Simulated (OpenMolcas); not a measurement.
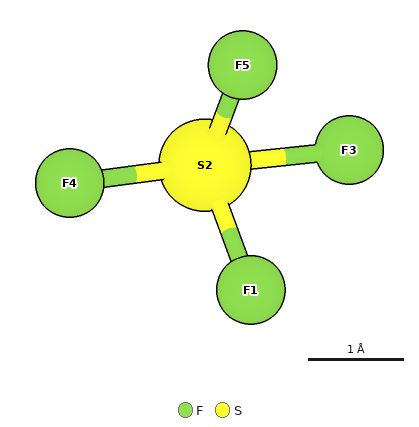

Fig. 1: The structure as given in the input (ball-and-stick view, seen at a tilt; atoms are numbered from 1 in the order of the input).

## Run report: SF$_{4}$, excited-state calculation (part 1 of 2)

System: SF$_{4}$, SMILES FS(F)(F)F.
Method: CASSCF/ANO-S-VDZ, PCM solvent methanol (OpenMolcas 26.06).

The geometry comes from this level: PBE0-D4/def2-TZVP.

**What the program printed**
```
--- Start Module: gateway ---

                                              &GATEWAY

                       available to each process: 1.9 GB of memory, 1 thread

++    Symmetry information:
      ---------------------

                    Character Table for C1

                             E
                    a        1  x, y, xy, Rz, z, xz, Ry, yz, Rx, I
--

++    Basis set information:
      ----------------------

      Basis set label: F.ANO-S...3S2P.

      Electronic valence basis set:
      ------------------
      Associated Effective Charge   9.000000 au
      Associated Actual Charge      9.000000 au
      Nuclear Model: Point charge

      Shell  nPrim  nBasis  Cartesian Spherical Contaminant
         s      10       3        X
         p       6       2        X

      Basis set label: S.ANO-S...4S3P.

      Electronic valence basis set:
      ------------------
      Associated Effective Charge  16.000000 au
      Associated Actual Charge     16.000000 au
      Nuclear Model: Point charge

      Shell  nPrim  nBasis  Cartesian Spherical Contaminant
         s      13       4        X
         p      10       3        X

      Basis set label: F.ANO-S...3S2P.

      Electronic valence basis set:
      ------------------
      Associated Effective Charge   9.000000 au
      Associated Actual Charge      9.000000 au
      Nuclear Model: Point charge

      Shell  nPrim  nBasis  Cartesian Spherical Contaminant
         s      10       3        X
         p       6       2        X
--

++    Molecular structure info:
      -------------------------

                    ************************************************
                    **** Cartesian Coordinates / bohr, angstrom ****
                    ************************************************

     Center  Label                x              y              z                     x              y              z
        1      F1              -1.060514      -0.430858       2.216271             -0.561200      -0.228000       1.172800
        2      S2               0.120942      -0.675388      -0.459203              0.064000      -0.357400      -0.243000
        3      F3               2.903942      -0.873053       0.928611              1.536700      -0.462000       0.491400
        4      F4              -2.721395      -0.146076      -1.621763             -1.440100      -0.077300      -0.858200
        5      F5               0.757024       2.125186      -1.064105              0.400600       1.124600      -0.563100

                    ***************************************
                    *    InterNuclear Distances / bohr    *
                    ***************************************

               1 F1            2 S2            3 F3            4 F4            5 F5
    1 F1       0.000000
    2 S2       2.934927        0.000000
    3 F3       4.191720        3.116118        0.000000
    4 F4       4.191674        3.116183        6.219109        0.000000
    5 F5       4.538466        2.934914        4.191612        4.191540        0.000000

                    *******************************************
                    *    InterNuclear Distances / angstrom    *
                    *******************************************

               1 F1            2 S2            3 F3            4 F4            5 F5
    1 F1       0.000000
    2 S2       1.553097        0.000000
    3 F3       2.218163        1.648978        0.000000
    4 F4       2.218138        1.649013        3.291011        0.000000
    5 F5       2.401653        1.553090        2.218106        2.218068        0.000000

                    **************************************
                    *    Valence Bond Angles / degree    *
                    **************************************
                          Atom centers                 Phi
                      1 F1       2 S2       5 F5       101.28
--

            Nuclear Potential Energy            298.71903887 au

--- Stop Module: gateway /rc=_RC_ALL_IS_WELL_ ---

--- Start Module: seward ---

                                              &SEWARD

                       available to each process: 1.9 GB of memory, 1 thread

               SEWARD will generate:
                  Multipole Moment integrals up to order  2
                  Kinetic Energy integrals
                  Nuclear Attraction integrals (point charge)
                  One-Electron Hamiltonian integrals
                  Velocity integrals
                  Reaction Field integrals (PCM)
                  Orbital angular momentum around (  0.0145  -0.0812  -0.0552 )
                  Velocity quadrupole around (  0.0145  -0.0812  -0.0552 )
                  Two-Electron Repulsion integrals

                   Integrals are discarded if absolute value <: 1.00E-14
                   Integral cutoff threshold is set to       <: 1.00E-16

            Nuclear Potential Energy            298.71903887 au

      Basis set specifications :
      Symmetry species         a
      Basis functions           49

--- Stop Module: seward /rc=_RC_ALL_IS_WELL_ ---
--- Module seward spent 2 seconds ---

--- Start Module: rasscf ---

                                              &RASSCF

                       available to each process: 1.9 GB of memory, 1 thread

      Header of the ONEINT file:
      --------------------------

      OrdInt status: non-squared

      Cartesian coordinates in angstrom:
      -----------------------------------------------------
      No.  Label        X            Y            Z
      -----------------------------------------------------
       1   F1        -0.56120000  -0.22800000   1.17280000
       2   S2         0.06400000  -0.35740000  -0.24300000
       3   F3         1.53670000  -0.46200000   0.49140000
       4   F4        -1.44010000  -0.07730000  -0.85820000
       5   F5         0.40060000   1.12460000  -0.56310000
      -----------------------------------------------------
      Nuclear repulsion energy =  298.71903887

++    Wave function specifications:
      -----------------------------

      Number of closed shell electrons          44
      Number of electrons in active shells       8
      Max number of holes in RAS1 space          0
      Max nr of electrons in RAS3 space          0
      Number of inactive orbitals               22
      Number of active orbitals                  7
      Number of secondary orbitals              20
      Spin quantum number                      0.0
      State symmetry                             1
--

++    Orbital specifications:
      -----------------------

      Symmetry species                           1
                                                 a
      Frozen orbitals                            0
      Inactive orbitals                         22
      Active orbitals                            7
      RAS1 orbitals                              0
      RAS2 orbitals                              7
      RAS3 orbitals                              0
      Secondary orbitals                        20
      Deleted orbitals                           0
      Number of basis functions                 49
--

++    CI expansion specifications:
      ----------------------------

      Number of CSFs                           490
      Number of spin combinations              630
      Number of determinants                  1225
      Number of root(s) required                 5
      Root chosen for geometry opt.              5
      CI roots used                              1     2     3     4     5
      weights                                0.200 0.200 0.200 0.200 0.200
      highest root included in the CI            5
      max. size of the explicit Hamiltonian    200
--

++    Optimization specifications:
      ----------------------------

      RASSCF algorithm: Conventional
      Maximum number of macro iterations       200
      Maximum number of SX iterations          100
      Threshold for RASSCF energy            1.000E-08
      Threshold for max MO rotation          1.000E-01
      Threshold for max BLB element          1.000E-04
      Level shift parameter                  5.000E-01
      Make Quasi-Newton update

      Polarizable Continuum Model (PCM) activated
      Solvent: methanol
      Version: Dielectric
      Average area for surface element on the cavity boundary: 0.4000 angstrom^2
      Minimum radius for added spheres: 0.2000 angstrom
      Calculation type: equilibrium

      Reaction field from state:            1
--

      The MO-coefficients are taken from the file:
      step2.RasOrb
      Title: RASSCF average (pseudo-natural) orbitals

      Total molecular charge    0.00

      ************************************************************************************************************************
      *                                            Wave function control section                                             *
      ************************************************************************************************************************

                                         RASSCF iterations: Energy and convergence statistics
                                         ----------------------------------------------------

          iter iter root      energy       change     param      element    value   shift minimum  type update hh:mm:ss
 Nr of preliminary CI iterations:   4
        1   1    6    0  -794.75348701    0.00E+00  -7.14E-03   15  27 1  8.48E-03*  0.27   0.00    SX    NO    0:00:00
        2   3    6    0  -794.75392896   -4.42E-04* -3.66E-03   22  28 1 -2.97E-03*  0.26   0.00    SX    NO    0:00:00
        3   1    6    0  -794.75384483    8.41E-05*  2.18E-03   22  28 1 -1.90E-03*  0.26   0.00    SX    NO    0:00:00
        4   4    6    0  -794.75387346   -2.86E-05*  1.37E-03   22  28 1 -9.97E-04*  0.26   0.00    SX    NO    0:00:00
        5   4    6    0  -794.75383387    3.96E-05*  9.24E-04   22  28 1 -7.00E-04*  0.26   0.03    LS   YES    0:00:00
        6   3    6    0  -794.75382472    9.15E-06*  6.94E-04   22  28 1 -8.95E-04*  0.26  -0.08    LS   YES    0:00:00
        7   4    6    0  -794.75383010   -5.38E-06*  2.07E-03   22  28 1 -7.48E-04*  0.26   1.15    QN   YES    0:00:00
        8   4    5    0  -794.75383444   -4.34E-06* -1.83E-04   21  43 1 -2.28E-04*  0.26   1.01    QN   YES    0:00:00
        9   1    5    0  -794.75382479    9.65E-06* -1.27E-04   20  34 1  1.56E-04*  0.26   0.01    LS   YES    0:00:00
       10   1    5    0  -794.75382456    2.25E-07* -9.23E-05   17  34 1  2.52E-04*  0.26  -0.04    LS   YES    0:00:00
       11   4    5    0  -794.75382472   -1.58E-07* -1.20E-04   19  41 1  1.76E-04*  0.26   1.09    QN   YES    0:00:00
       12   3    4    0  -794.75382532   -5.99E-07*  5.82E-05   23  35 1 -3.17E-05   0.26   1.01    QN   YES    0:00:00
       13   1    4    0  -794.75382530    1.71E-08*  3.78E-05   20  34 1  1.43E-05   0.26   0.07    LS   YES    0:00:00
       14   1    4    0  -794.75382516    1.37E-07*  2.65E-05   20  34 1  2.77E-05   0.26  -0.00    LS   YES    0:00:00
       15   1    4    0  -794.75382526   -9.64E-08*  9.37E-05   20  34 1  1.83E-05   0.26   1.00    QN   YES    0:00:00
       16   1    4    0  -794.75382542   -1.57E-07*  1.09E-04   20  34 1 -8.44E-06   0.26   1.00    QN   YES    0:00:00
       17   3    4    0  -794.75382549   -7.46E-08*  1.23E-03   20  34 1 -1.68E-05   0.26   1.01    QN   YES    0:00:00
       18   6    4    0  -794.75382607   -5.81E-07*  9.65E-05   20  34 1 -7.73E-05   0.26   1.00    QN   YES    0:00:00
       19   1    4    0  -794.75382575    3.28E-07*  6.71E-05   20  34 1 -5.00E-05   0.26   0.01    LS   YES    0:00:00
       20   1    4    0  -794.75382590   -1.55E-07* -5.60E-04   20  34 1 -6.80E-05   0.26   0.99    QN   YES    0:00:00
       21   4    4    0  -794.75382528    6.23E-07* -3.86E-04   27  40 1 -1.07E-05   0.26   0.01    LS   YES    0:00:00
       22   4    4    0  -794.75382575   -4.74E-07* -7.21E-04   20  34 1 -4.64E-05   0.26   0.99    QN   YES    0:00:00
       23   6    4    0  -794.75382527    4.81E-07* -4.98E-04   27  40 1 -7.56E-06   0.26   0.01    LS   YES    0:00:00
       24   4    4    0  -794.75382565   -3.76E-07* -7.34E-04   20  34 1 -3.03E-05   0.26   0.99    QN   YES    0:00:00
       25   5    4    0  -794.75382529    3.61E-07* -5.08E-04   20  34 1  6.81E-06   0.26   0.01    LS   YES    0:00:00
       26   4    4    0  -794.75382557   -2.84E-07* -6.38E-04   20  34 1 -1.92E-05   0.26   0.99    QN   YES    0:00:00
       27   6    3    0  -794.75382532    2.53E-07* -4.43E-04   20  34 1  5.05E-06   0.26   0.01    LS   YES    0:00:00
       28   4    4    0  -794.75382552   -2.00E-07* -5.10E-04   21  36 1  1.58E-05   0.26   1.00    QN   YES    0:00:00
       29   4    3    0  -794.75382535    1.68E-07* -3.54E-04   20  34 1  3.09E-06   0.26   0.01    LS   YES    0:00:00
       30   4    4    0  -794.75382548   -1.34E-07* -3.80E-04   21  36 1  1.46E-05   0.26  -0.50    QN   YES    0:00:00
       31   3    3    0  -794.75382539    9.43E-08* -2.64E-04   21  36 1  1.89E-06   0.26   0.01    LS   YES    0:00:00
       32   3    4    0  -794.75382546   -7.25E-08* -2.55E-04   21  36 1  1.27E-05   0.26  -0.50    QN   YES    0:00:00
       33   3    3    0  -794.75382540    5.76E-08* -1.77E-04   21  36 1  1.19E-06   0.26   0.01    LS   YES    0:00:00
       34   2    4    0  -794.75382545   -4.52E-08* -1.56E-04   21  36 1  9.71E-06   0.26   0.99    QN   YES    0:00:00
       35   1    3    0  -794.75382541    3.54E-08* -1.08E-04   27  40 1  1.76E-06   0.26   0.01    LS   YES    0:00:00
       36   1    3    0  -794.75382543   -2.16E-08* -7.12E-05   21  36 1  6.08E-06   0.26   1.00    QN   YES    0:00:00
       37   1    3    0  -794.75382542    1.77E-08* -4.96E-05   21  28 1 -9.17E-07   0.26   0.00    LS   YES    0:00:00
       38   1    3    0  -794.75382543   -1.27E-08* -5.41E-05   21  36 1  4.15E-06   0.26  -0.50    QN   YES    0:00:00
       39   1    3    0  -794.75382541    1.63E-08* -3.78E-05   21  36 1  5.31E-07   0.26   0.00    LS   YES    0:00:00
       40   1    3    0  -794.75382542   -1.17E-08* -3.70E-05   21  36 1  3.06E-06   0.26  -0.50    QN   YES    0:00:00
       41   1    3    0  -794.75382541    1.17E-08* -2.59E-05   21  36 1 -5.17E-07   0.26   0.00    LS   YES    0:00:00
       42   1    3    0  -794.75382542   -8.40E-09  -2.89E-05   21  36 1  1.98E-06   0.26  -0.50    QN   YES    0:00:00
      Convergence after 42 iterations
       43   1    3    0  -794.75382541    9.55E-09  -2.89E-05   19  23 1 -2.56E-07   0.26  -0.50    QN   YES    0:00:00

      ************************************************************************************************************************
                                                      Wave function printout:
                       occupation of active orbitals, and spin coupling of open shells (u,d: Spin up or down)
      ************************************************************************************************************************

      Note: transformation to natural orbitals
      has been made, which may change the order of the CSFs.

      printout of CI-coefficients larger than  0.05 for root  1
      energy=    -794.975536
      conf/sym  1111111     Coeff  Weight
             1  2222000   0.95453 0.91114
             4  222u0d0  -0.13459 0.01811
            10  2220002  -0.11944 0.01427
            13  22u20d0   0.13454 0.01810
            28  22ud002   0.05935 0.00352
            39  2u2200d  -0.11443 0.01309
            43  2u2d0ud  -0.06470 0.00419
            65  u22u0dd  -0.05851 0.00342
            99  2ud20ud   0.05127 0.00263
           145  2022002  -0.05391 0.00291

      printout of CI-coefficients larger than  0.05 for root  2
      energy=    -794.757878
      conf/sym  1111111     Coeff  Weight
             2  222ud00   0.96241 0.92623
            11  22u2d00  -0.07253 0.00526
            40  2u2du0d   0.16167 0.02614
            41  2u2ud0d  -0.10182 0.01037
            61  u22ud0d  -0.05801 0.00336
           146  202ud02  -0.08979 0.00806
           221  uu22dd0  -0.06217 0.00387

      printout of CI-coefficients larger than  0.05 for root  3
      energy=    -794.695557
      conf/sym  1111111     Coeff  Weight
             1  2222000   0.10136 0.01027
             4  222u0d0   0.94303 0.88930
            10  2220002  -0.07083 0.00502
            13  22u20d0   0.12254 0.01502
            43  2u2d0ud   0.12849 0.01651
            45  2u2u0dd  -0.10656 0.01135
            59  u22200d   0.08615 0.00742
            63  u22d0ud   0.07449 0.00555
            65  u22u0dd  -0.11872 0.01409
           148  202u0d2  -0.08569 0.00734

      printout of CI-coefficients larger than  0.05 for root  4
      energy=    -794.676897
      conf/sym  1111111     Coeff  Weight
             8  2220u0d   0.09066 0.00822
            20  22udu0d   0.11316 0.01281
            21  22uud0d  -0.25108 0.06304
            51  u222d00   0.93403 0.87242
            55  u22udd0  -0.05444 0.00296
            77  2202u0d  -0.06797 0.00462
           112  u2d2ud0  -0.07396 0.00547
           203  2uudd02   0.05775 0.00333
           206  u2u2dd0  -0.05580 0.00311
           368  u022d02   0.06079 0.00369

      printout of CI-coefficients larger than  0.05 for root  5
      energy=    -794.663258
      conf/sym  1111111     Coeff  Weight
             2  222ud00  -0.05893 0.00347
            11  22u2d00  -0.93535 0.87487
            60  u22du0d  -0.14459 0.02091
            61  u22ud0d   0.23480 0.05513
            72  2202ud0   0.05438 0.00296
            97  2ud2u0d  -0.05551 0.00308
           117  u2d2u0d   0.05595 0.00313
           172  0222ud0   0.05216 0.00272
           209  u2u2d0d  -0.08950 0.00801
           233  uu2dd02   0.06253 0.00391
           288  20u2d02   0.06913 0.00478

      Natural orbitals and occupation numbers for root  1
      sym 1:   1.995855   1.977460   1.995396   1.945319   0.000462   0.023810   0.061698

      Natural orbitals and occupation numbers for root  2
      sym 1:   1.992843   1.927328   1.992471   1.007868   1.000000   0.010712   0.068780

      Natural orbitals and occupation numbers for root  3
      sym 1:   1.985393   1.929959   1.984381   1.111756   0.002183   0.893570   0.092758

      Natural orbitals and occupation numbers for root  4
      sym 1:   1.100259   1.978419   1.882148   1.898099   1.000000   0.022336   0.118740

      Natural orbitals and occupation numbers for root  5
      sym 1:   1.886617   1.983571   1.095676   1.903864   1.000000   0.008467   0.121804
```

The OpenMolcas run behind this (5 atoms in its input) took 29 s of wall time on one thread of Intel Xeon Platinum 8259CL (Skylake/Cascade Lake). Launch command: `pymolcas step14.inp > step14.log`. The host was shared with other jobs, which can slow a run.
